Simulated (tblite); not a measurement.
# Saddle-point search of CH9NSi3

CH9NSi3, SMILES C=N[SiH2][SiH2][SiH3], computed with GFN2-xTB saddle search (eigenvector following) and harmonic vibrations, gas phase (tblite 0.8.0).

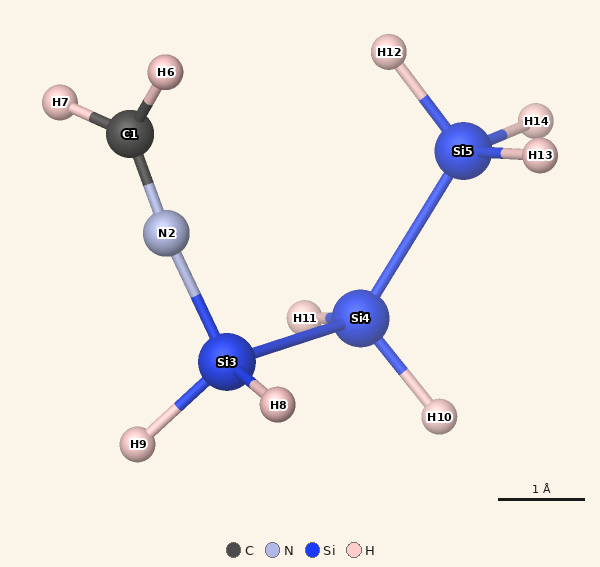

*The input geometry (ball-and-stick view, seen at a tilt; atoms are numbered from 1 in the order of the input).*

Bond lengths as drawn: C–H 1.09 Å, C–N 1.24 Å, H–Si 1.47 Å, N–Si 1.68 Å and Si–Si 2.31 to 2.32 Å.

**The input**
```
{"job": {"xc": "GFN2-xTB", "basis": "xTB", "kind": "saddle"}, "charge": 0, "multiplicity": 1}
C      1.922825     1.293964     0.972021
N      1.748430     0.447351     0.084132
Si     1.328789    -0.718974    -1.049615
Si    -0.804131    -1.281341    -0.334684
Si    -2.193103     0.458111     0.291719
H      1.668651     2.348898     0.831500
H      2.351058     1.036510     1.945449
H      1.370612    -0.154185    -2.409240
H      2.330957    -1.795164    -1.018562
H     -1.432823    -2.064663    -1.413810
H     -0.713077    -2.256528     0.767176
H     -1.563866     1.337073     1.282191
H     -2.553568     1.317578    -0.839340
H     -3.460755     0.031370     0.891062
```

The first line tells a small driver script what to run in tblite; the rest is the geometry in Å.

Machine: 1 CPU thread, shared host.

Launch command:
```bash
OMP_NUM_THREADS=1 python <driver script> task.json out
```

**Output**
```
step      E/eV     max force
  0    -402.40785   0.0248
  1    -402.41012   0.0364
  2    -402.41075   0.0658
  3    -402.41071   0.1133
  4    -402.41066   0.1100
  5    -402.40976   0.1220
  6    -402.41244   0.0417
  7    -402.41272   0.0182
  8    -402.41274   0.0470
  9    -402.41288   0.0103
 10    -402.41300   0.0190
 11    -402.41312   0.0186
 12    -402.41321   0.0144
 13    -402.41325   0.0257
 14    -402.41269   0.0699
 15    -402.41329   0.0059
 16    -402.41334   0.0175
 17    -402.41339   0.0078
 18    -402.41338   0.0327
 19    -402.41342   0.0105
 20    -402.41345   0.0121
 21    -402.41348   0.0064
 22    -402.41351   0.0100
 23    -402.41353   0.0046
 24    -402.41346   0.0366
 25    -402.41354   0.0024
lowest wavenumbers (cm-1): -252.3 -5.8 31.3 61.7 121.4 212.5
```

**Trajectory as extended XYZ (Å, eV, eV/Å), 8 of the 12 frames kept, from step=0 to step=25**
```
14
Properties=species:S:1:pos:R:3:forces:R:3 step=0 energy=-402.40785
C     1.9228    1.2940    0.9720   -0.0090   0.0140  -0.0050
N     1.7484    0.4474    0.0841    0.0190  -0.0090   0.0120
Si    1.3288   -0.7190   -1.0496   -0.0040  -0.0010   0.0160
Si   -0.8041   -1.2813   -0.3347    0.0000  -0.0070  -0.0100
Si   -2.1931    0.4581    0.2917   -0.0020   0.0040   0.0010
H     1.6687    2.3489    0.8315    0.0030   0.0040  -0.0020
H     2.3511    1.0365    1.9454    0.0100   0.0040  -0.0060
H     1.3706   -0.1542   -2.4092   -0.0030   0.0020   0.0150
H     2.3310   -1.7952   -1.0186   -0.0140   0.0060  -0.0020
H    -1.4328   -2.0647   -1.4138   -0.0060  -0.0060  -0.0030
H    -0.7131   -2.2565    0.7672   -0.0010  -0.0010  -0.0110
H    -1.5639    1.3371    1.2822    0.0220  -0.0030   0.0110
H    -2.5536    1.3176   -0.8393   -0.0020   0.0000  -0.0160
H    -3.4608    0.0314    0.8911   -0.0140  -0.0080   0.0020
14
Properties=species:S:1:pos:R:3:forces:R:3 step=4 energy=-402.41066
C     1.8573    1.3977    0.8870   -0.0030  -0.0260  -0.0210
N     1.7061    0.4769    0.0710    0.0040   0.0210   0.0190
Si    1.3511   -0.7841   -0.9830    0.0150   0.0050   0.0010
Si   -0.8370   -1.3007   -0.4136   -0.0340  -0.0820  -0.0080
Si   -2.1370    0.4379    0.3867    0.0180  -0.1040  -0.0310
H     1.6073    2.4368    0.6480    0.0090  -0.0280   0.0070
H     2.2604    1.2268    1.8911   -0.0130   0.0070  -0.0320
H     1.5078   -0.3204   -2.3729   -0.0010  -0.0100   0.0330
H     2.3307   -1.8679   -0.7948   -0.0230   0.0280  -0.0030
H    -1.4742   -1.9015   -1.6068    0.0390   0.0360   0.0760
H    -0.8400   -2.4211    0.5528   -0.0020   0.0700  -0.0610
H    -1.4612    1.1767    1.4518    0.0510   0.0390   0.0670
H    -2.4424    1.4121   -0.6582   -0.0170   0.0690  -0.0700
H    -3.4288    0.0308    0.9409   -0.0440  -0.0240   0.0220
14
Properties=species:S:1:pos:R:3:forces:R:3 step=6 energy=-402.41244
C     1.8321    1.4350    0.8494   -0.0020  -0.0140  -0.0120
N     1.6955    0.4837    0.0670    0.0020   0.0120   0.0110
Si    1.3659   -0.8133   -0.9500    0.0060   0.0040   0.0000
Si   -0.8490   -1.2917   -0.4586   -0.0150  -0.0350  -0.0120
Si   -2.1214    0.4248    0.4251    0.0010   0.0000   0.0030
H     1.6107    2.4669    0.5588    0.0030  -0.0140   0.0030
H     2.1929    1.2997    1.8741   -0.0050   0.0030  -0.0120
H     1.5891   -0.4062   -2.3472    0.0000  -0.0040   0.0120
H     2.3213   -1.8993   -0.6778   -0.0080   0.0100  -0.0010
H    -1.4757   -1.7960   -1.6973    0.0160   0.0110   0.0340
H    -0.9032   -2.4686    0.4315    0.0020   0.0340  -0.0240
H    -1.3972    1.1374    1.4839   -0.0050  -0.0040  -0.0050
H    -2.4711    1.4309   -0.5828    0.0030  -0.0040   0.0050
H    -3.3898   -0.0033    1.0238    0.0040   0.0010  -0.0030
14
Properties=species:S:1:pos:R:3:forces:R:3 step=11 energy=-402.41312
C     1.7950    1.4800    0.7870   -0.0010  -0.0040  -0.0030
N     1.6802    0.4970    0.0416    0.0000   0.0030   0.0020
Si    1.3769   -0.8415   -0.9285    0.0020   0.0020   0.0010
Si   -0.8543   -1.2887   -0.4845   -0.0010  -0.0010  -0.0010
Si   -2.0947    0.4079    0.4784   -0.0030   0.0130   0.0050
H     1.5879    2.4989    0.4459    0.0010  -0.0030   0.0010
H     2.1215    1.3876    1.8275   -0.0010   0.0000  -0.0030
H     1.6517   -0.4975   -2.3327    0.0000  -0.0010   0.0030
H     2.3135   -1.9202   -0.5764   -0.0020   0.0020  -0.0010
H    -1.4829   -1.7172   -1.7478    0.0010   0.0010   0.0030
H    -0.9402   -2.5049    0.3447    0.0000   0.0030  -0.0020
H    -1.4015    0.9933    1.6323   -0.0090  -0.0070  -0.0130
H    -2.3398    1.5117   -0.4563    0.0030  -0.0130   0.0130
H    -3.4134   -0.0063    0.9690    0.0100   0.0050  -0.0040
14
Properties=species:S:1:pos:R:3:forces:R:3 step=13 energy=-402.41325
C     1.7785    1.5001    0.7585    0.0000  -0.0030  -0.0030
N     1.6733    0.5028    0.0308    0.0000   0.0020   0.0020
Si    1.3812   -0.8534   -0.9179    0.0010   0.0020   0.0010
Si   -0.8566   -1.2878   -0.4953   -0.0010   0.0000   0.0000
Si   -2.0824    0.3994    0.5022   -0.0070   0.0190   0.0070
H     1.5770    2.5122    0.3948    0.0010  -0.0020   0.0010
H     2.0906    1.4277    1.8049   -0.0010   0.0000  -0.0020
H     1.6777   -0.5371   -2.3241    0.0000   0.0000   0.0020
H     2.3097   -1.9273   -0.5315   -0.0010   0.0020   0.0000
H    -1.4852   -1.6812   -1.7698    0.0010   0.0000   0.0010
H    -0.9575   -2.5216    0.3055    0.0000   0.0010  -0.0010
H    -1.4061    0.9244    1.6949   -0.0130  -0.0090  -0.0200
H    -2.2773    1.5435   -0.3958    0.0030  -0.0190   0.0170
H    -3.4230   -0.0015    0.9429    0.0170   0.0070  -0.0050
14
Properties=species:S:1:pos:R:3:forces:R:3 step=18 energy=-402.41338
C     1.7645    1.5186    0.7301    0.0000  -0.0030  -0.0020
N     1.6662    0.5104    0.0166    0.0000   0.0030   0.0020
Si    1.3828   -0.8609   -0.9129    0.0020   0.0020   0.0010
Si   -0.8572   -1.2908   -0.4968   -0.0010   0.0000   0.0000
Si   -2.0715    0.3911    0.5231   -0.0100   0.0230   0.0100
H     1.5646    2.5249    0.3496    0.0010  -0.0030   0.0010
H     2.0686    1.4624    1.7798   -0.0010   0.0000  -0.0030
H     1.6891   -0.5665   -2.3217    0.0000   0.0000   0.0020
H     2.3097   -1.9276   -0.5033   -0.0010   0.0020  -0.0010
H    -1.4890   -1.6653   -1.7754    0.0010   0.0000   0.0020
H    -0.9634   -2.5341    0.2886    0.0000   0.0020  -0.0010
H    -1.4368    0.8356    1.7704   -0.0150  -0.0090  -0.0260
H    -2.1818    1.5819   -0.3281    0.0020  -0.0250   0.0210
H    -3.4458    0.0203    0.8800    0.0240   0.0090  -0.0050
14
Properties=species:S:1:pos:R:3:forces:R:3 step=20 energy=-402.41345
C     1.7639    1.5197    0.7285    0.0000   0.0000   0.0000
N     1.6660    0.5106    0.0162    0.0000   0.0000   0.0000
Si    1.3832   -0.8617   -0.9117    0.0000   0.0000   0.0000
Si   -0.8575   -1.2901   -0.4983    0.0000   0.0010   0.0000
Si   -2.0712    0.3904    0.5244   -0.0040   0.0090   0.0050
H     1.5654    2.5255    0.3464    0.0000   0.0000   0.0000
H     2.0663    1.4647    1.7787    0.0000   0.0000   0.0000
H     1.6918   -0.5694   -2.3202    0.0000   0.0000  -0.0010
H     2.3088   -1.9283   -0.4992    0.0000   0.0000   0.0000
H    -1.4887   -1.6614   -1.7780    0.0000   0.0000  -0.0010
H    -0.9653   -2.5347    0.2844    0.0000  -0.0010   0.0010
H    -1.4358    0.8334    1.7707   -0.0060  -0.0030  -0.0100
H    -2.1827    1.5815   -0.3244    0.0010  -0.0090   0.0080
H    -3.4442    0.0197    0.8825    0.0090   0.0040  -0.0020
14
Properties=species:S:1:pos:R:3:forces:R:3 step=25 energy=-402.41354
C     1.7483    1.5415    0.6958    0.0000   0.0000   0.0000
N     1.6593    0.5178    0.0036    0.0000   0.0000   0.0000
Si    1.3878   -0.8738   -0.8987    0.0000   0.0000   0.0000
Si   -0.8602   -1.2875   -0.5104    0.0000   0.0000   0.0000
Si   -2.0595    0.3795    0.5508    0.0010  -0.0020  -0.0010
H     1.5605    2.5396    0.2888    0.0000   0.0000   0.0000
H     2.0316    1.5081    1.7522    0.0000   0.0000   0.0000
H     1.7214   -0.6136   -2.3079    0.0000   0.0000   0.0000
H     2.3026   -1.9339   -0.4473    0.0000   0.0000   0.0000
H    -1.4899   -1.6181   -1.8020    0.0000   0.0000   0.0000
H    -0.9849   -2.5511    0.2386    0.0000   0.0000   0.0000
H    -1.4482    0.7555    1.8297    0.0010   0.0000   0.0020
H    -2.1188    1.6058   -0.2504    0.0000   0.0020  -0.0010
H    -3.4499    0.0304    0.8572   -0.0020  -0.0010   0.0000
```

**Results in brief**

```tsv
quantity	value
outcome	converged
total energy	−402.4135 eV
point group	C1
wall time	17 s
peak memory	0.18 GiB
```

Hardware: one thread of Intel Xeon at 2.5 GHz. The machine was shared with other jobs.
